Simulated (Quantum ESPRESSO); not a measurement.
# The band structure of CF

A single layer of CF with a hexagonal cell, 3.2 Å from its lowest to its highest nuclei; a = 2.607 Å in the plane. The bands below were computed with PBE in Quantum ESPRESSO (a plane-wave cutoff of 1007 eV). Dots are the computed points. Zero is the top of the valence band.

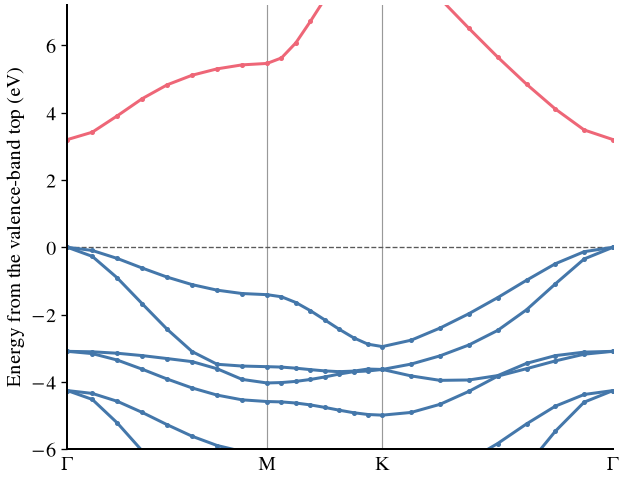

**Where on the path does the valence band peak?** At Γ.

**Where is the bottom of the conduction band?** At Γ.

**Is the gap on this path direct, and how large is it?** Direct, 3.20 eV.

Gaps from PBE tend to fall short of measured ones, often by a third or more.

Measured cost of this study's runs, whether or not they are used above (Quantum ESPRESSO's pw.x, PBE, CF, 4 atoms, cutoff 74 Ry), all on 8 MPI ranks of Intel Xeon 6975P-C (Granite Rapids), shared host:

| run | k-mesh | wall time |
| --- | --- | --- |
| SCF | 15×15×1 | 11 s |
| bands at fixed density | – | 4.2 s |

Each time is that of one step. Some steps read the files of earlier runs, which need not all be listed here.

[This study's Quantum ESPRESSO runs used version 7.5.]
